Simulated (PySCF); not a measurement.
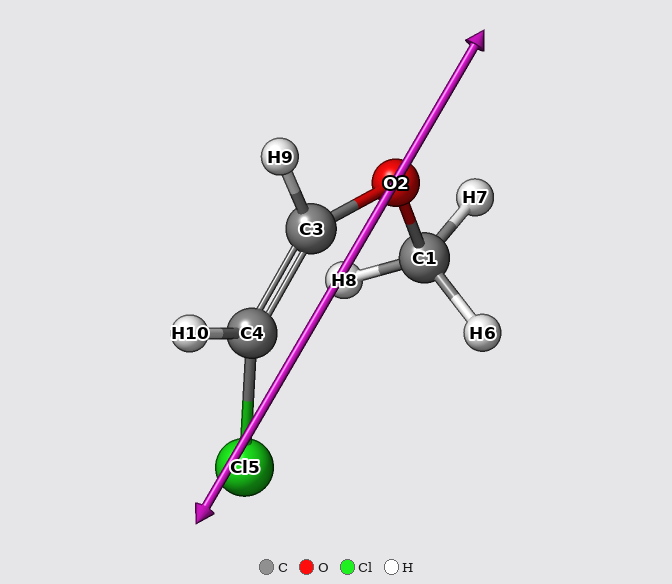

The double arrow shows the direction of the transition dipole to excited singlet state 3 (its length means nothing). Geometry: a frame of a GFN2-xTB molecular-dynamics simulation, not a minimum. Level of theory: TDDFT PBE0/def2-SVPD, vertical, gas phase, core orbitals frozen in the response (PySCF 2.14.0).

How is the transition polarised?

Answer. Nearly parallel to the C3–C4 bond.

Where does the transition lie, and how strong is it?

Answer. 6.67 eV (186 nm), oscillator strength 0.22, mainly HOMO → LUMO (weight 0.50); transition dipole 2.98 D.

Run time: the TDDFT PBE0/def2-SVPD run behind this (10 atoms in its input) took 5.1 s (wall time) on one thread of AMD EPYC 9B45, with a peak memory of 0.63 GiB. The host was shared with other jobs.
